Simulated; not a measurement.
# In2S (model cell, started as antifluorite): a soft mode frozen in, part 2 of 3

Aim: this structure of In2S (model cell, started as antifluorite) is to be tested for unstable modes, and one is followed downhill.

DFT PBEsol, scalar-relativistic, plane waves, PAW.

So far, highest frequency on the path or at a solved wavevector (cm⁻¹): step 2 (response at finite wavevector) 120. Also lowest frequency on the path (cm⁻¹): step 2 -131.

The structure was built from a prototype and need not be the compound's stable phase.

## Step 5: Energy along the mode, all amplitudes (two of the runs are shown above)

An imaginary frequency means negative curvature, so the energy should fall and then rise again as anharmonic terms take over.

Numbers from this step:

```
depth at the lowest point sampled  : 72.33 meV/atom
largest atomic shift at that point : 0.6 Å
```

The energy from the parent by largest atomic shift:

```
largest atomic shift (Å)  energy from the parent (meV/atom)
                   0.000                                  0
                   0.040                             -0.602
                   0.080                              -2.40
                   0.140                              -7.15
                   0.220                              -16.4
                   0.320                              -30.7
                   0.450                              -51.1
                   0.600                              -72.3
```

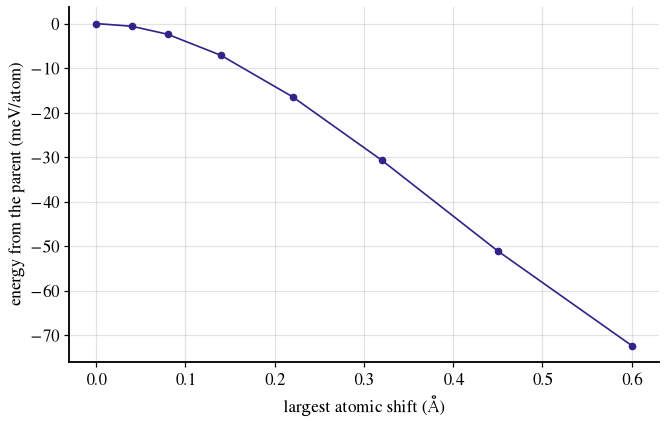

Energy from the parent, plotted against largest atomic shift.

Displacement at unit largest shift by atom:

```
atom  x (Å)  y (Å)  z (Å)  size
  S1   0.00   0.00  -1.00  1.00
  S2   0.00   0.00   1.00  1.00
 In3   0.00  -0.13   0.00  0.13
 In4   0.00   0.13   0.00  0.13
 In5   0.00  -0.13   0.00  0.13
 In6   0.00   0.13   0.00  0.13
```

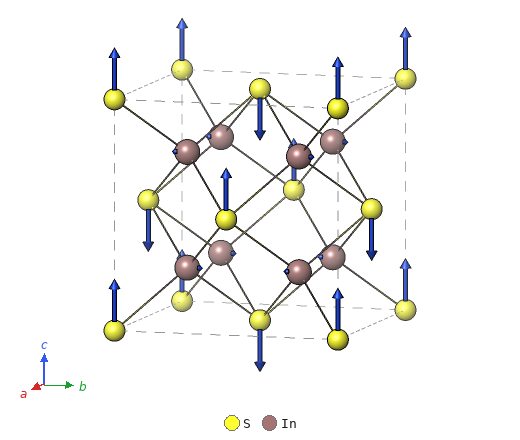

Displacement at unit largest shift as arrows, the longest 1 Å. Some periodic images of atoms are drawn too.

The lowest of the steps tried is the last one, at 0.6 Å, 72.3 meV/atom below the parent; the bottom of the well need not coincide with a step.

## Step 6: Relaxing from the distorted cell

Starting from the lowest point found, all atoms and the cell are let go, so that strain and other modes of the same symmetry can join in.

Contents of input.yaml:

```yaml
crystal:
  lattice:
    - [0.0, -3.4890740757, -3.4890740757]
    - [0.0, 3.4890740757, -3.4890740757]
    - [6.9781481514, 0.0, 0.0]
  atoms:
    - { symbol: S, position: [0.5859826973, 0.5859826973, 0.5] }
    - { symbol: S, position: [-0.0859826973, -0.0859826973, 0.0] }
    - { symbol: In, position: [0.0110413131, 0.4889586869, 0.75] }
    - { symbol: In, position: [0.4889586869, 0.0110413131, 0.25] }
    - { symbol: In, position: [1.0110413131, 0.4889586869, 0.25] }
    - { symbol: In, position: [0.4889586869, 0.0110413131, 0.75] }
kpoints:
  mp_grid: { grid: [6, 6, 6] }
hamiltonian:
  xc: pbesol
scf:
  occupations: { method: methfessel_paxton, width: 0.15 }
output:
  forces: true
  stress: true
  eigenvalues: true
relax:
  adjacent_minimum: "off"
  f_tol: 0.002
  max_steps: 120
  cell: { stress_tol: 0.03 }
```

Launch:

```sh
> dft run input.yaml --threads 4 --pin off --max-ram 7168MiB --backend cpu --events-out ev --progress --plain --runs-dir out
```

Numbers of over 12 decimals in the logs are rounded to 6 here.

The program printed:

```text
[...]
Crystal: 6 atoms, lattice volume = 169.899 Å³
Basis set: ecut = 420 eV, 3299 PW (Γ), exchange–correlation on 72×72×96 points (8 copies of the dense FFT grid, shifted against one another)
Bands: 39, of which v1, the nominal top of the filled ones, is band 32 counted from 1 (31 counted from 0)
Symmetry: 8 space group operations
[...]
k-points: 52 of 216
[...]
SCF iter   1: F=—  HF=-23871.913208 eV  |F-HF|=—  |Δ(HF+E_count)|=         —  Δρ=4.20e-3  dr2=4.80e-2  ethr=1.77e-3  ⟨swp⟩=6.6  Hψ=8246  notcnv=0
[...]
SCF iter   7: F=-23871.898787 eV  HF=-23871.898787 eV  |F-HF|=1.20e-9  |Δ(HF+E_count)|=   1.08e-7  S|Δr|=    0.00e0  Δρ=1.32e-6  dr2=3.13e-9  ethr=1.56e-10  ⟨swp⟩=8.8  Hψ=8574  notcnv=0
SCF 1 converged in 7 iterations: F = -23871.898787 eV  dr2 = 3.13e-9
[...]
relax step   1: F+E_penalty+E_count = -23871.89878664 eV  Δ(F+E_penalty+E_count) = +0.000e0 eV  max|allowed force component| = 3.890e-1 eV/Å  Δτ_max = 0.0000 Å  P = -0.275 GPa  Ω = 169.899 Å³  (7 SCF iters, dr2 threshold 1.00e-7 eV, accepted)
Crystal: 6 atoms, lattice volume = 165.848 Å³
Basis set: ecut = 420 eV, 3263 PW (Γ), exchange–correlation on 72×72×96 points (8 copies of the dense FFT grid, shifted against one another)
[...]
SCF iter   6: F=-23872.044546 eV  HF=-23872.044546 eV  |F-HF|=2.87e-8  |Δ(HF+E_count)|=   8.99e-7  S|Δr|=    0.00e0  Δρ=1.19e-5  dr2=2.33e-7  ethr=9.37e-10  ⟨swp⟩=7.2  Hψ=9067  notcnv=0
SCF 2 converged in 6 iterations: F = -23872.044546 eV  dr2 = 2.33e-7
[...]
relax step   2: F+E_penalty+E_count = -23872.04454602 eV  Δ(F+E_penalty+E_count) = -1.458e-1 eV  max|allowed force component| = 3.708e-1 eV/Å  Δτ_max = 0.1952 Å  P = -1.293 GPa  Ω = 165.848 Å³  energy of the carried Pulay correction = +6.772e-4 eV  (6 SCF iters, dr2 threshold 6.00e-7 eV, accepted)
Crystal: 6 atoms, lattice volume = 162.985 Å³
Basis set: ecut = 420 eV, 3159 PW (Γ), exchange–correlation on 72×72×96 points (8 copies of the dense FFT grid, shifted against one another)
[...]
SCF iter   5: F=-23872.099868 eV  HF=-23872.099868 eV  |F-HF|=1.31e-7  |Δ(HF+E_count)|=   2.07e-6  S|Δr|=    0.00e0  Δρ=1.41e-5  dr2=3.27e-7  ethr=9.37e-10  ⟨swp⟩=5.1  Hψ=9719  notcnv=0
SCF 3 converged in 5 iterations: F = -23872.099868 eV  dr2 = 3.27e-7
relax step   3: F+E_penalty+E_count = -23872.09986756 eV  Δ(F+E_penalty+E_count) = -5.532e-2 eV  max|allowed force component| = 1.519e-1 eV/Å  Δτ_max = 0.0530 Å  P = -0.488 GPa  Ω = 162.985 Å³  energy of the carried Pulay correction = +1.173e-3 eV  (5 SCF iters, dr2 threshold 6.00e-7 eV, accepted)
[... from here on, the SCF cycles and remarks between the steps are left out ...]
relax step   4: F+E_penalty+E_count = -23872.11543557 eV  Δ(F+E_penalty+E_count) = -1.557e-2 eV  max|allowed force component| = 8.507e-2 eV/Å  Δτ_max = 0.0478 Å  P = +0.018 GPa  Ω = 160.149 Å³  energy of the carried Pulay correction = +1.678e-3 eV  (5 SCF iters, dr2 threshold 6.00e-7 eV, accepted)
relax step   5: F+E_penalty+E_count = -23872.14025325 eV  Δ(F+E_penalty+E_count) = -2.482e-2 eV  max|allowed force component| = 7.540e-2 eV/Å  Δτ_max = 0.0862 Å  P = +0.186 GPa  Ω = 158.389 Å³  energy of the carried Pulay correction = +2.000e-3 eV  (5 SCF iters, dr2 threshold 4.52e-7 eV, accepted)
relax step   6: F+E_penalty+E_count = -23872.16510022 eV  Δ(F+E_penalty+E_count) = -2.485e-2 eV  max|allowed force component| = 5.759e-2 eV/Å  Δτ_max = 0.0751 Å  P = +0.219 GPa  Ω = 157.734 Å³  energy of the carried Pulay correction = +2.121e-3 eV  (6 SCF iters, dr2 threshold 6.00e-7 eV, accepted)
relax step   7: F+E_penalty+E_count = -23872.19963972 eV  Δ(F+E_penalty+E_count) = -3.454e-2 eV  max|allowed force component| = 5.835e-2 eV/Å  Δτ_max = 0.0773 Å  P = +0.309 GPa  Ω = 156.835 Å³  energy of the carried Pulay correction = +2.288e-3 eV  (6 SCF iters, dr2 threshold 6.00e-7 eV, accepted)
relax step   8: F+E_penalty+E_count = -23872.24258760 eV  Δ(F+E_penalty+E_count) = -4.295e-2 eV  max|allowed force component| = 8.847e-2 eV/Å  Δτ_max = 0.0830 Å  P = +0.402 GPa  Ω = 156.553 Å³  energy of the carried Pulay correction = +2.341e-3 eV  (6 SCF iters, dr2 threshold 6.00e-7 eV, accepted)
relax step   9: F+E_penalty+E_count = -23872.34969408 eV  Δ(F+E_penalty+E_count) = -1.071e-1 eV  max|allowed force component| = 1.621e-1 eV/Å  Δτ_max = 0.1611 Å  P = +0.217 GPa  Ω = 157.637 Å³  energy of the carried Pulay correction = +2.139e-3 eV  (7 SCF iters, dr2 threshold 6.00e-7 eV, accepted)
relax step  10: F+E_penalty+E_count = -23872.40040475 eV  Δ(F+E_penalty+E_count) = -5.071e-2 eV  max|allowed force component| = 9.572e-2 eV/Å  Δτ_max = 0.1949 Å  P = -0.178 GPa  Ω = 160.309 Å³  energy of the carried Pulay correction = +1.649e-3 eV  (7 SCF iters, dr2 threshold 6.00e-7 eV, accepted)
relax step  11: F+E_penalty+E_count = -23872.41190518 eV  Δ(F+E_penalty+E_count) = -1.150e-2 eV  max|allowed force component| = 1.249e-1 eV/Å  Δτ_max = 0.1539 Å  P = +1.072 GPa  Ω = 155.856 Å³  energy of the carried Pulay correction = +2.472e-3 eV  (6 SCF iters, dr2 threshold 6.00e-7 eV, accepted)
relax step  12: F+E_penalty+E_count = -23872.41261236 eV  Δ(F+E_penalty+E_count) = -7.072e-4 eV  max|allowed force component| = 7.192e-2 eV/Å  Δτ_max = 0.0996 Å  P = -0.353 GPa  Ω = 163.146 Å³  energy of the carried Pulay correction = +1.145e-3 eV  (6 SCF iters, dr2 threshold 6.00e-7 eV, accepted)
relax step  13: F+E_penalty+E_count = -23872.42659615 eV  Δ(F+E_penalty+E_count) = -1.398e-2 eV  max|allowed force component| = 3.131e-2 eV/Å  Δτ_max = 0.0181 Å  P = -0.212 GPa  Ω = 160.176 Å³  energy of the carried Pulay correction = +1.673e-3 eV  (5 SCF iters, dr2 threshold 6.00e-7 eV, accepted)
relax step  14: F+E_penalty+E_count = -23872.42972152 eV  Δ(F+E_penalty+E_count) = -3.125e-3 eV  max|allowed force component| = 8.908e-3 eV/Å  Δτ_max = 0.0206 Å  P = -0.091 GPa  Ω = 159.797 Å³  energy of the carried Pulay correction = +1.742e-3 eV  (5 SCF iters, dr2 threshold 6.00e-7 eV, accepted)
relax step  15: F+E_penalty+E_count = -23872.43022689 eV  Δ(F+E_penalty+E_count) = -5.054e-4 eV  max|allowed force component| = 8.125e-3 eV/Å  Δτ_max = 0.0163 Å  P = +0.011 GPa  Ω = 159.131 Å³  energy of the carried Pulay correction = +1.863e-3 eV  (6 SCF iters, dr2 threshold 6.86e-8 eV, accepted)
relax step  16: F+E_penalty+E_count = -23872.43026817 eV  Δ(F+E_penalty+E_count) = -4.127e-5 eV  max|allowed force component| = 5.569e-4 eV/Å  Δτ_max = 0.0041 Å  P = -0.000 GPa  Ω = 159.282 Å³  energy of the carried Pulay correction = +1.836e-3 eV  (6 SCF iters, dr2 threshold 4.13e-9 eV, accepted)
relax step  17: F+E_penalty+E_count = -23872.43130074 eV  Δ(F+E_penalty+E_count) = -1.033e-3 eV  max|allowed force component| = 5.576e-4 eV/Å  Δτ_max = 0.0000 Å  P = +0.012 GPa  Ω = 159.282 Å³  stress off target by 6.43e-2 GPa  SCF on the basis re-selected at this cell (its energy is not comparable with the rows above)  (6 SCF iters)
relax step  18: F+E_penalty+E_count = -23872.43136743 eV  Δ(F+E_penalty+E_count) = -6.669e-5 eV  max|allowed force component| = 2.397e-4 eV/Å  Δτ_max = 0.0011 Å  P = -0.002 GPa  Ω = 159.320 Å³  energy of the carried Pulay correction = -9.056e-6 eV  (5 SCF iters, dr2 threshold 1.03e-8 eV, accepted)
[...]
SCF iter   5: F=-23872.431376 eV  HF=-23872.431376 eV  |F-HF|=7.28e-12  |Δ(HF+E_count)|=  4.44e-10  S|Δr|=    0.00e0  Δρ=8.20e-8  dr2=1.15e-11  ethr=1.00e-12  ⟨swp⟩=5.6  Hψ=10095  notcnv=0
SCF 19 converged in 5 iterations: F = -23872.431376 eV  dr2 = 1.15e-11
relax step  19: F+E_penalty+E_count = -23872.43137606 eV  Δ(F+E_penalty+E_count) = -8.635e-6 eV  max|allowed force component| = 2.433e-4 eV/Å  Δτ_max = 0.0000 Å  P = -0.002 GPa  Ω = 159.320 Å³  stress off target by 7.64e-3 GPa  SCF on the basis re-selected at this cell (its energy is not comparable with the rows above)  (5 SCF iters)
[...]
SCF converged after 5 iterations
[...]
Free energy (F): -23872.431376 eV
[...]
Internal energy: -23872.434450 eV  (E = F + TS)
E sigma→0 (E₀):  -23872.432145 eV
Entropy (-TS):   0.003074 eV (0.512 meV/atom)
Fermi energy:    7.476196 eV
[...]
--- Forces (eV/Å), atoms counted from 1 ---
  atom   1  S      0.00000000    -0.00000000     0.00011403
  atom   2  S     -0.00000000     0.00000000    -0.00011403
  atom   3  In    -0.00000000     0.00024328     0.00000000
  atom   4  In     0.00000000    -0.00024328     0.00000000
  atom   5  In    -0.00000000     0.00024328     0.00000000
  atom   6  In     0.00000000    -0.00024328     0.00000000
  max |Σ_I F_I| component: 1.11e-16 eV/Å
--- Stress (GPa, compression-positive) ---
        0.005572       0.000000      -0.000000
        0.000000      -0.007638      -0.000000
       -0.000000      -0.000000      -0.004943
  P = ⅓ Tr σ = -0.0023 GPa (-0.023 kbar)
--- Band table (eV; the first three rows and the last of 52) ---
  k-point 0: bands = [... 28 lower, 5.7470, 5.7642, 6.9346, 7.2824, 7.4914, 8.0667, 9.3113, 9.5896, ... 3 higher]
  k-point 1: bands = [... 28 lower, 5.5097, 5.7405, 6.9922, 7.5209, 7.8706, 7.9614, 9.5306, 9.6327, ... 3 higher]
  k-point 2: bands = [... 28 lower, 5.5201, 5.6778, 7.1585, 7.7063, 8.0974, 8.7031, 9.2851, 10.4288, ... 3 higher]
  k-point 51: bands = [... 28 lower, 4.4795, 4.4795, 6.0561, 6.0561, 7.8432, 7.8432, 10.3799, 10.3799, ... 3 higher]
--- Relaxed structure (17 steps of the walk, 17 accepted, 2 SCFs on fresh bases) ---
  F+E_penalty+E_count = -23872.43137606 eV   max|allowed force component| = 2.433e-4 eV/Å   (the final SCF, on the basis selected at the relaxed cell)
  cell:  # Å, volume = 159.3199 Å³
    - [0.0, -3.418804, -2.976450]
    - [0.0, 3.418804, -2.976450]
    - [7.828296, 0.0, 0.0]
  atoms:
    - { symbol: S, position: [0.750039, 0.750039, 0.500000] }
    - { symbol: S, position: [-0.250039, -0.250039, 0] }
    - { symbol: In, position: [0.018510, 0.481490, 0.75] }
    - { symbol: In, position: [0.481490, 0.018510, 0.250000] }
    - { symbol: In, position: [1.018510, 0.481490, 0.250000] }
    - { symbol: In, position: [0.481490, 0.018510, 0.75] }
```

It took 70 s on 4 threads of Intel Xeon 6975P-C (Granite Rapids), shared host; peak memory 0.75 GiB; 4.1 min of CPU time.

The steps of the relaxation:

```
step  energy less that of the first step (eV)  largest force component (eV/Å)  pressure (GPa)  volume (Å³)
   1                                   0.0000                          0.3890           -0.27       169.90
   2                                  -0.1458                          0.3708           -1.29       165.85
   3                                  -0.2011                          0.1519           -0.49       162.98
   4                                  -0.2166                          0.0851            0.02       160.15
   5                                  -0.2415                          0.0754            0.19       158.39
   6                                  -0.2663                          0.0576            0.22       157.73
   7                                  -0.3009                          0.0584            0.31       156.84
   8                                  -0.3438                          0.0885            0.40       156.55
   9                                  -0.4509                          0.1621            0.22       157.64
  10                                  -0.5016                          0.0957           -0.18       160.31
  11                                  -0.5131                          0.1249            1.07       155.86
  12                                  -0.5138                          0.0719           -0.35       163.15
  13                                  -0.5278                          0.0313           -0.21       160.18
  14                                  -0.5309                          0.0089           -0.09       159.80
  15                                  -0.5314                          0.0081            0.01       159.13
  16                                  -0.5315                          0.0006            0.00       159.28
 17*                                  -0.5325                          0.0006            0.01       159.28
  18                                  -0.5326                          0.0002            0.00       159.32
 19*                                  -0.5326                          0.0002            0.00       159.32
```

Relaxation steps marked * repeat the geometry before them on a plane-wave basis chosen anew for their cell, so energy and pressure can jump there.

Forces are held to the 8 operations that the run works with; a distortion that breaks them can't arise in this run.

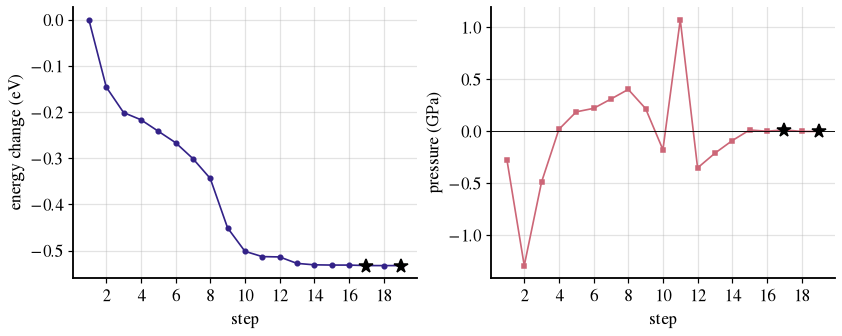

Energy and pressure along the relaxation. Stars mark steps on a basis chosen anew.

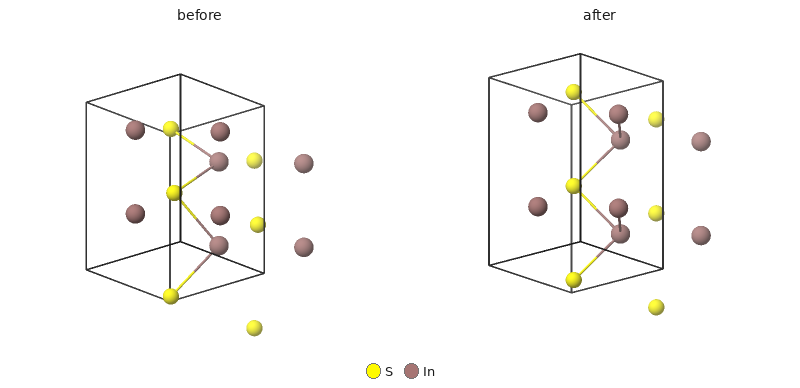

The structure before and after the relaxation, drawn at the same scale. Bonds to atoms that aren't drawn are left out.

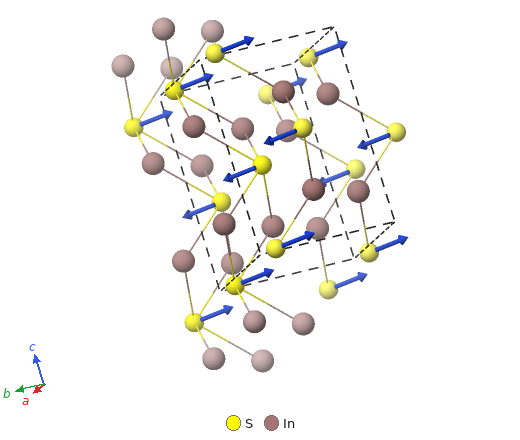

Displacements in the relaxation, exaggerated, measured against the changing cell; the longest in the cell stands for 0.98 Å. 2×1×1 cells are drawn. Some periodic images of atoms are drawn too.

```
     cell as run  before  after   change
           a (Å)   4.934  4.533   -8.1 %
           b (Å)   4.934  4.533   -8.1 %
           c (Å)   6.978  7.828  +12.2 %
           γ (°)   90.00  97.91   +8.8 %
volume (Å³/atom)   28.32  26.55   -6.2 %
```

The atoms that moved most (Å, as changes of fractional coordinates times the final cell):

```
atom     dx      dy      dz  length
  S2  0.000   0.000   0.977   0.977
  S1  0.000   0.000  -0.977   0.977
 In5  0.000  -0.051   0.000   0.051
 In4  0.000   0.051   0.000   0.051
 In3  0.000  -0.051   0.000   0.051
 In6  0.000   0.051   0.000   0.051
```

Final coordinates:

```xyz
6
Lattice="0.0000 -3.4188 -2.9765 0.0000 3.4188 -2.9765 7.8283 0.0000 0.0000" Properties=species:S:1:pos:R:3 pbc="T T T"
S     3.9141    0.0000   -4.4649
S     0.0000    0.0000    1.4885
In    5.8712    1.5828   -1.4882
In    1.9571   -1.5828   -1.4882
In    1.9571   -1.8360   -4.4647
In    5.8712   -1.5828   -1.4882
```

Numbers from this step:

- pressure: -0.002336 GPa
- volume per atom: 26.55 Å³

The distorted start has space group Cmcm; the relaxation ends in Cmmm.

## Step 7: The new phase in its own primitive cell

The relaxed structure is symmetrised, reduced to its primitive cell and relaxed tightly, as its phonons need.

System of this step: In2S (model cell, started as antifluorite). The structure is orthorhombic, space group Cmmm (No. 65). The conventional cell has a = 5.953 Å, b = 6.838 Å, c = 3.914 Å, α = 90.00°, β = 90.00°, γ = 90.00°. S has 4 In at 2.68 Å nearest. Nearest to In lie 2 S at 2.68 Å and 2 In at 2.99 Å. Farther neighbours and most contacts between anions are not listed.

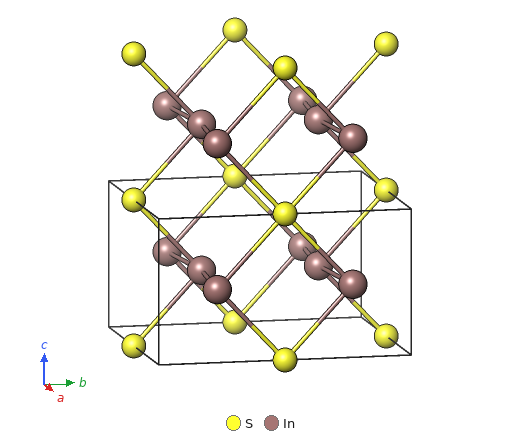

The cell of this step (sulfur yellow, indium brown). 1×1×2 conventional cells are drawn. Some periodic images of atoms are drawn too.

input.yaml, the sections that differ from step 6:

```yaml
crystal:
  lattice:
    - [2.9764501888, -3.4188040002, 0.0]
    - [2.9764501888, 3.4188040002, 0.0]
    - [0.0, 0.0, 3.9141479707]
  atoms:
    - { symbol: S, position: [0.5, 0.5, 0.0] }
    - { symbol: In, position: [0.2314898481, 0.7685101519, 0.5] }
    - { symbol: In, position: [0.7685101519, 0.2314898481, 0.5] }
kpoints:
  mp_grid: { grid: [8, 8, 10] }
relax:
  adjacent_minimum: "off"
  f_tol: 0.001
  max_steps: 60
  cell: { stress_tol: 0.01 }
# hamiltonian, scf, output: as in step 6
```

The program printed:

```text
[...]
Crystal: 3 atoms, lattice volume = 79.660 Å³
Basis set: ecut = 420 eV, 1527 PW (Γ), exchange–correlation on 64×64×54 points (8 copies of the dense FFT grid, shifted against one another)
Bands: 20, of which v1, the nominal top of the filled ones, is band 16 counted from 1 (15 counted from 0)
Symmetry: 8 space group operations
[...]
k-points: 126 of 640
[...]
k-point 125: bands = [... 12 lower, 3.0576, 3.2351, 5.2166, 5.3617, 6.0995, 8.6260, 12.4020, 13.8917]
--- Relaxed structure (5 steps of the walk, 5 accepted, 1 SCFs on fresh bases) ---
[...]
cell:  # Å, volume = 79.8685 Å³
    - [2.967620, -3.463572, 0]
    - [2.967620, 3.463572, 0]
    - [0, 0, 3.885196]
  atoms:
    - { symbol: S, position: [0.5, 0.5, 0] }
    - { symbol: In, position: [0.233113, 0.766887, 0.500000] }
    - { symbol: In, position: [0.766887, 0.233113, 0.500000] }
[key lines of the parts left out:]
SCF converged after 6 iterations
Free energy (F): -11936.215817 eV
Fermi energy:    7.493459 eV
P = ⅓ Tr σ = 0.0020 GPa (0.020 kbar)
```

It took 13 s on 4 threads; peak memory 0.56 GiB; 44 s of CPU time.

The steps of the relaxation:

```
step  energy less that of the first step (eV)  largest force component (eV/Å)  pressure (GPa)  volume (Å³)
   1                                   0.0000                          0.0177            0.01        79.66
   2                                  -0.0015                          0.0029            0.02        79.81
   3                                  -0.0017                          0.0072           -0.02        79.85
   4                                  -0.0018                          0.0001           -0.01        79.91
   5                                  -0.0018                          0.0002            0.00        79.87
  6*                                  -0.0018                          0.0002            0.00        79.87
```

Relaxation steps marked * repeat the geometry before them on a plane-wave basis chosen anew for their cell, so energy and pressure can jump there.

The run keeps the 8 symmetry operations that it works with, so distortions that break them were not tested.

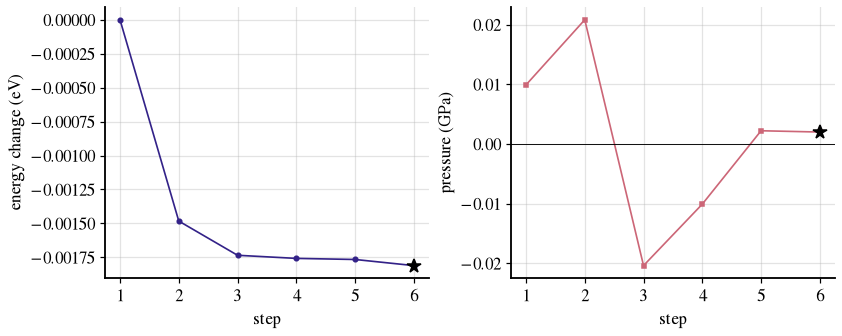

Energy and pressure along the relaxation. Stars mark steps on a basis chosen anew.

```
conventional cell, symmetrised  before  after  change
                         a (Å)   5.953  5.935  -0.3 %
                         b (Å)   6.838  6.927  +1.3 %
                         c (Å)   3.914  3.885  -0.7 %
              volume (Å³/atom)   26.55  26.62  +0.3 %
```

The atoms that moved most (Å, as changes of fractional coordinates times the final cell):

```
atom     dx      dy     dz  length
 In2  0.000  -0.011  0.000   0.011
 In3  0.000   0.011  0.000   0.011
```

Final coordinates:

```xyz
3
Lattice="2.9676 -3.4636 0.0000 2.9676 3.4636 0.0000 0.0000 0.0000 3.8852" Properties=species:S:1:pos:R:3 pbc="T T T"
S     2.9676    0.0000    0.0000
In    2.9676    1.8488    1.9426
In    2.9676   -1.8488    1.9426
```

This step gave:

* pressure: 0.001990 GPa
* volume per atom: 26.62 Å³

The largest force component left is 0.17 meV/Å and the pressure is 0.002 GPa, within the tolerances set. The cell now holds 26.62 Å³/atom.

[end of part 2 of 3]

[Logs are printed without paths, hosts, clocks, repeated set-up lines and the standing remarks that a program may print on its own settings, such as how far it seeks lower states.]

[Hosts, paths, dates, database ids (printed as entryN), source tags and the programs' standing remarks are cut or masked in the printed files.]
